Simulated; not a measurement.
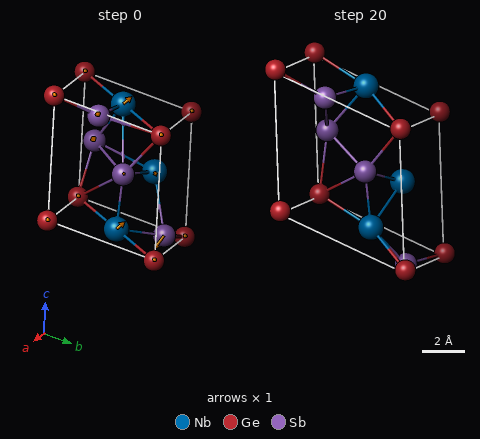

The structure of a crystal of Nb₂GeSb₄ (built on the Al2ZnS4-82 type type) before (left) and after (right) a relaxation, at one scale. The orange arrows give the displacements (the part carried along by the change of the cell is left out), at their true length.

Style: ball-and-stick. Shown: the cell of the calculation, slightly off an axis.

Case: shaken.

Method: DFT, PBEsol, plane waves, PAW. Settings: plane-wave cutoff 420 eV; k-point mesh 4 × 4 × 4; occupations fermi dirac; smearing width 0.05 eV; no spin polarisation; cell and atoms relaxed; force threshold 0.01 eV/Å; at most 120 steps.

Q: Describe what moved and what it gained.

A: The atom that moves furthest relative to the cell is a Sb atom (0.90 Å along [−1 −2 −3]). Largest moves by element: Sb 0.90 Å, Nb 0.61 Å, Ge 0.25 Å. Cell: a 5.848 → 5.186 Å (−11.3 %), b 6.016 → 7.160 Å (+19.0 %), c 6.065 → 6.864 Å (+13.2 %), α 105.8° → 116.4°, β 102.5° → 96.0°, γ 122.0° → 124.7°. Volume +5.1 %. Near-neighbour distances that change, for instance: Nb–Sb 3.407 → 4.632 Å, Nb–Sb 3.291 → 4.505 Å, Sb–Sb 4.130 → 3.246 Å, Nb–Sb 3.146 → 4.009 Å. New near contacts form, among them: Nb–Nb (3.82 → 3.10 Å). Bond angles that change, for instance: Nb–Sb–Nb 87.0° → 135.2°, Nb–Sb–Sb 68.8° → 104.3°, Nb–Sb–Sb 93.9° → 128.0°. The space group stays P1 (No. 1). The energy falls by 303 meV per atom in 17 accepted moves (20 points after the start). Largest force component: 1.8 eV/Å at the start, 0.0066 eV/Å at the end. The pressure goes from 2.92 to −0.01 GPa. The line search rejected the trial step at point 5 of the run, counted from 0. The SCF was repeated twice at an unchanged geometry on a basis and grid sized afresh for the cell, which shifted the energy by 11.0 meV per atom at most.

The PBEsol relaxation behind this (7 atoms in its input) took 2.7 min of wall time on 4 threads of Arm Neoverse V1, with a peak memory of 0.68 GiB. The command was `dft run input.yaml --threads 4 --pin off --max-ram 4608MiB --backend cpu --events-out ev --progress --plain --runs-dir out`. The host was shared, and the program was a development build.
